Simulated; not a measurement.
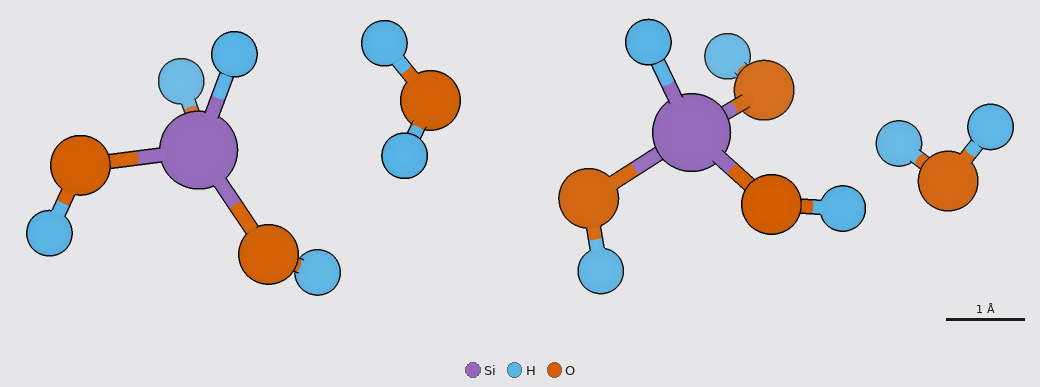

Two geometries of SiH6O4, drawn at one scale. One is the start of a relaxation, the other its converged end. The picture is a ball-and-stick view, seen from a free direction.

These are results of RKS PBE0/def2-SVP, not measurements. Set-up: no spin polarisation; force threshold 0.03 eV/Å; at most 50 steps.

Q: Which of the two is the end point?

A: The right one is the relaxed one. The run was meant to prepare an end point of a later path (reaction) calculation, from a guessed geometry; whether the relaxed structure still is that end point isn't judged here. Over 32 accepted moves (37 points after the start) the energy falls by 0.459 eV. The largest force component goes from 0.73 to 0.022 eV/Å. The line search rejected the trial steps at points 2, 6, 14, 19, 34 of the run, counted from 0. The forces were under the threshold at step 35 (counted from 0), but the run went on from there. The atom that moves furthest after the best rigid fit is an H atom (1.89 Å). Largest moves by element: H 1.89 Å, O 1.19 Å, Si 0.58 Å. Some distances before and after: H–Si 1.445 → 1.479 Å, O–Si 1.655 → 1.688 Å, O–Si 1.660 → 1.633 Å, H–O 0.965 → 0.985 Å. Bond angles that change, for instance: O–Si–O 108.1° → 112.6°, O–Si–O 114.5° → 111.0°, Si–O–H 111.8° → 114.4°. Among other motions, groups turn about O–Si by about 25°, O–Si by about 20°.

Cost: the PBE0/def2-SVP relaxation behind this (11 atoms in its input) took 96 s of wall time on 2 threads of Intel Xeon at 2.8 GHz (Skylake/Cascade Lake), with a peak memory of 0.25 GiB. Command: `dft run input.yaml --threads 2 --pin off --max-ram 3072MiB --backend cpu --events-out ev --progress --plain --runs-dir out`. The host was shared with other jobs. The program was a development build.
